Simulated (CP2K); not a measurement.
**CH6AlNO (SMILES C[O][AlH][NH2]) at PM3**

Aim: the vertical electron affinity of CH6AlNO at PM3, from 2 runs. The job is set up through an ASE script.

The results are computed with CP2K 2026.2.

4 further runs of the same task are left out: 4 set aside as unsound or not needed.

**1. Starting point**

CH6AlNO: 10 atoms, total charge 0, spin state singlet. SMILES: `C[O][AlH][NH2]`. The shape comes from GFN2-xTB, which is rough for such elements, and wasn't checked as a minimum. This is one conformer, not always the lowest.

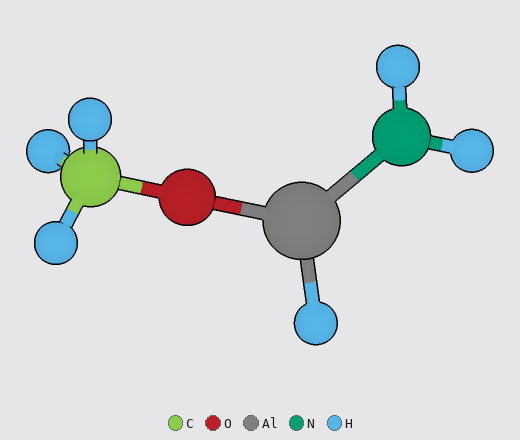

The structure, seen from a chosen angle (carbon green, oxygen red, aluminium grey, nitrogen teal, hydrogen blue).

**2. Energy and gradient at PM3**

The input, molecule.xyz:

```xyz
10

C     -1.643810     0.266520    -1.147800
O     -0.664520    -0.112620    -0.227380
Al     0.499320    -0.553300     0.854160
N      2.125910     0.162350     0.950230
H     -1.612180    -0.391870    -2.019980
H     -2.634460     0.199720    -0.690210
H     -1.476760     1.295350    -1.476220
H      0.065830    -1.653570     1.796440
H      2.842220    -0.098960     1.613200
H      2.498450     0.886360     0.347580
```

The input, job.py:

```python
import numpy as np
from ase.io import read
from ase.calculators.cp2k import CP2K

atoms = read("molecule.xyz")
atoms.set_cell([17.5, 14.9, 15.8])
atoms.center()
cp2k_input = """
&FORCE_EVAL
    METHOD QS
    &DFT
        &QS
            METHOD PM3
            EPS_DEFAULT 1.0E-10
            &SE
                &COULOMB
                    CUTOFF [angstrom] 50
                    RC_RANGE [angstrom] 0
                &END COULOMB
                &EXCHANGE
                    CUTOFF [angstrom] 50
                    RC_RANGE [angstrom] 0
                &END EXCHANGE
            &END SE
        &END QS
        &POISSON
            PERIODIC NONE
            POISSON_SOLVER ANALYTIC
        &END POISSON
        &SCF
            SCF_GUESS ATOMIC
            EPS_SCF 1.0E-06
            MAX_SCF 150
            &DIAGONALIZATION
                ALGORITHM STANDARD
            &END DIAGONALIZATION
            &MIXING
                METHOD DIRECT_P_MIXING
                ALPHA 0.4
            &END MIXING
        &END SCF
        &PRINT
            &MOMENTS
                PERIODIC F
                REFERENCE COM
                MAX_MOMENT 1
            &END MOMENTS
            &MO ON
                ENERGIES T
                OCCUPATION_NUMBERS T
                NDIGITS 6
                &EACH
                    QS_SCF 0
                &END EACH
                ADD_LAST NUMERIC
            &END MO
            &HIRSHFELD OFF
            &END HIRSHFELD
        &END PRINT
    &END DFT
    &SUBSYS
    &END SUBSYS
&END FORCE_EVAL
"""
calculator = CP2K(command="cp2k.psmp -s", label="gas", inp=cp2k_input, basis_set=None, basis_set_file=None, potential_file=None, pseudo_potential=None, xc=None, cutoff=None, max_scf=None, charge=None, uks=False,
            force_eval_method=None, print_level="LOW", poisson_solver=None, stress_tensor=False)
atoms.calc = calculator
print("E / eV:", round(atoms.get_potential_energy(), 6))
forces = atoms.get_forces()
print(np.array2string(forces, precision=5, suppress_small=True))
print("largest force / (eV/A): %.4f" % np.linalg.norm(forces, axis=1).max())
```

Launch:

```
$ OMP_NUM_THREADS=1 python job.py
```

The log of the run:

```text
E / eV: -717.382518
[[ 1.49927 -0.46394  1.29833]
 [-2.87401  1.13484 -2.74971]
 [ 1.9547   0.20553  0.80632]
 [ 0.46835  0.2217  -0.02838]
 [ 0.08815 -0.13833 -0.06199]
 [-0.08168 -0.05353  0.15807]
 [ 0.10008  0.16567 -0.00618]
 [ 0.05415 -0.50926  0.58366]
 [-0.66279  0.07542 -0.43634]
 [-0.54623 -0.63809  0.43622]]
largest force / (eV/A): 4.1363
```

gas.out, shortened:

```text
CP2K| version string:                                       CP2K version 2026.2
[...]
 GLOBAL| Method name                                                        CP2K
[...]
 GLOBAL| Run type                                                   ENERGY_FORCE
[...]
 *** WARNING in qs_kind_types.F:2264 :: Information provided in the input ***
 *** file regarding BASIS for KIND <C> will be ignored!                   ***
 *** WARNING in qs_kind_types.F:2264 :: Information provided in the input ***
 *** file regarding BASIS for KIND <O> will be ignored!                   ***
 *** WARNING in qs_kind_types.F:2264 :: Information provided in the input ***
 *** file regarding BASIS for KIND <Al> will be ignored!                  ***
 *** WARNING in qs_kind_types.F:2264 :: Information provided in the input ***
 *** file regarding BASIS for KIND <N> will be ignored!                   ***
 *** WARNING in qs_kind_types.F:2264 :: Information provided in the input ***
 *** file regarding BASIS for KIND <H> will be ignored!                   ***
[...]
                             - Atoms:                                         10
[...]
                             - Spherical basis functions:                     22
[...]
 Number of electrons:                                                         24
[...]
     1 P_Mix/Diag. 0.40E+00    0.0     0.78179910       -20.5710933508 -2.06E+01
[...]
    18 DIIS/Diag.  0.18E-06    0.0     0.00000041       -26.3633235799 -4.46E-12
  *** SCF run converged in    18 steps ***
  Core-core repulsion energy [eV]:                           1318.78867051028874
  Core Hamiltonian energy [eV]:                             -1127.05467028719954
  Two-electron integral energy [eV]:                        -1818.23303577984643
  Electronic energy [eV]:                                   -2036.17118817712299
  Total energy [eV]:                                         -717.38251766683425
  Atomic reference energy [eV]:                               715.38709571023583
  Heat of formation [kcal/mol]:                               -46.01552712075901
[...]
 SE_DIPOLE| Moment [Debye]         -1.57434750      -1.12720474       0.42690816
 SE_DIPOLE| Derivative [a.u.]       0.00000000       0.00000000       0.00000000
 ENERGY| Total FORCE_EVAL ( QS ) energy [hartree]            -26.363323579885055
[...]
```

It took 1.3 s on 1 thread of Arm Neoverse N1, shared host; peak memory 0.13 GiB.

**3. The doublet anion, same level**

molecule.xyz is that of step 2.

The input, cp2k_ase.py:

```python
import numpy as np
from ase.io import read
from ase.calculators.cp2k import CP2K

atoms = read("molecule.xyz")
atoms.set_cell([17.5, 14.9, 15.8])
atoms.center()
inp = """
&FORCE_EVAL
  METHOD QUICKSTEP
  &DFT
    CHARGE -1
    MULTIPLICITY 2
    UKS T
    ! Quickstep
    &QS
      METHOD PM3
      EPS_DEFAULT 1.0E-10
      &SE
        &COULOMB
          CUTOFF [angstrom] 50
          RC_RANGE [angstrom] 0
        &END COULOMB
        &EXCHANGE
          CUTOFF [angstrom] 50
          RC_RANGE [angstrom] 0
        &END EXCHANGE
      &END SE
    &END QS
    ! isolated system
    &POISSON
      PERIODIC NONE
      POISSON_SOLVER ANALYTIC
    &END POISSON
    ! self-consistent field
    &SCF
      SCF_GUESS ATOMIC
      EPS_SCF 1.0E-06
      MAX_SCF 150
      ADDED_MOS 8
      &DIAGONALIZATION
        ALGORITHM STANDARD
      &END DIAGONALIZATION
      &MIXING
        METHOD DIRECT_P_MIXING
        ALPHA 0.4
      &END MIXING
    &END SCF
    &PRINT
      &MOMENTS
        PERIODIC F
        REFERENCE COM
        MAX_MOMENT 1
      &END MOMENTS
      &MO ON
        ENERGIES T
        OCCUPATION_NUMBERS T
        NDIGITS 6
        &EACH
          QS_SCF 0
        &END EACH
        ADD_LAST NUMERIC
      &END MO
      &HIRSHFELD OFF
      &END HIRSHFELD
    &END PRINT
  &END DFT
  &SUBSYS
  &END SUBSYS
&END FORCE_EVAL
"""
calculator = CP2K(command="cp2k.psmp -s", label="mol", inp=inp, basis_set=None, basis_set_file=None, potential_file=None, pseudo_potential=None, xc=None, cutoff=None, max_scf=None, charge=None, uks=False,
            force_eval_method=None, print_level="LOW", poisson_solver=None, stress_tensor=False)
atoms.calc = calculator
e = atoms.get_potential_energy()
f = atoms.get_forces()
print(f"energy = {e:.6f} eV")
print("forces (eV/angstrom):")
for s, v in zip(atoms.get_chemical_symbols(), f):
    print(f"{s:2s} {v[0]:10.5f} {v[1]:10.5f} {v[2]:10.5f}")
```

Launch:

```
$ OMP_NUM_THREADS=1 python cp2k_ase.py
```

The log of the run:

```text
energy = -718.849661 eV
forces (eV/angstrom):
C     2.48478   -0.87618    2.23739
O    -4.83351    1.84854   -4.50974
Al    1.82126   -0.40947    1.38528
N     1.75577    0.67928    0.19518
H    -0.03000   -0.11417   -0.20353
H    -0.22015   -0.00784    0.06472
H    -0.00380    0.23121   -0.10961
H    -0.06295   -0.91574    0.94525
H    -0.48726    0.16602   -0.44323
H    -0.42413   -0.60164    0.43830
```

mol.out, shortened:

```text
CP2K| version string:                                       CP2K version 2026.2
[...]
 GLOBAL| Method name                                                        CP2K
[...]
 GLOBAL| Run type                                                   ENERGY_FORCE
[...]
 *** WARNING in qs_kind_types.F:2264 :: Information provided in the input ***
 *** file regarding BASIS for KIND <C> will be ignored!                   ***
 *** WARNING in qs_kind_types.F:2264 :: Information provided in the input ***
 *** file regarding BASIS for KIND <O> will be ignored!                   ***
 *** WARNING in qs_kind_types.F:2264 :: Information provided in the input ***
 *** file regarding BASIS for KIND <Al> will be ignored!                  ***
 *** WARNING in qs_kind_types.F:2264 :: Information provided in the input ***
 *** file regarding BASIS for KIND <N> will be ignored!                   ***
 *** WARNING in qs_kind_types.F:2264 :: Information provided in the input ***
 *** file regarding BASIS for KIND <H> will be ignored!                   ***
[...]
                             - Atoms:                                         10
[...]
                             - Spherical basis functions:                     22
[...]
 Number of electrons:                                                         13
[...]
     1 P_Mix/Diag. 0.40E+00    0.0     0.38960714       -20.7695120840 -2.08E+01
[...]
    28 DIIS/Diag.  0.10E-06    0.0     0.00000089       -26.4172401091 -5.82E-12
  *** SCF run converged in    28 steps ***
  Core-core repulsion energy [eV]:                           1318.78867051028874
  Core Hamiltonian energy [eV]:                             -1147.50640665962942
  Two-electron integral energy [eV]:                        -1780.26384978003261
  Electronic energy [eV]:                                   -2037.63833154964573
  Total energy [eV]:                                         -718.84966103935710
  Atomic reference energy [eV]:                               715.38709571023583
  Heat of formation [kcal/mol]:                               -79.84865971967059
[...]
 SE_DIPOLE| Moment [Debye]          0.01818162      -2.03021607       2.21035518
 SE_DIPOLE| Derivative [a.u.]       0.00000000       0.00000000       0.00000000
 ENERGY| Total FORCE_EVAL ( QS ) energy [hartree]            -26.417240109093989
[...]
```

Run time: 1.4 s. Hardware: 1 thread of Arm Neoverse N1, shared host; peak memory 0.14 GiB.

**4. Summary of results**

At PM3:

```
                                         quantity           value
                    singlet CH6AlNO: total energy    -26.36332 Eh
                   singlet CH6AlNO: dipole moment          1.98 D
                     singlet CH6AlNO: HOMO energy        -9.24 eV
               singlet CH6AlNO: heat of formation  -46.0 kcal/mol
                      doublet anion: total energy    -26.41724 Eh
doublet anion: HOMO energy (highest over α and β)        -1.80 eV
 doublet anion: LUMO energy (lowest over α and β)         4.52 eV
                 doublet anion: heat of formation  -79.8 kcal/mol
vertical electron affinity (to the doublet anion)        1.467 eV
```

**Reading.** At fixed nuclei the extra electron is bound by 1.47 eV (34 kcal/mol). A minimal valence basis can't be trusted even for the sign of an electron affinity.
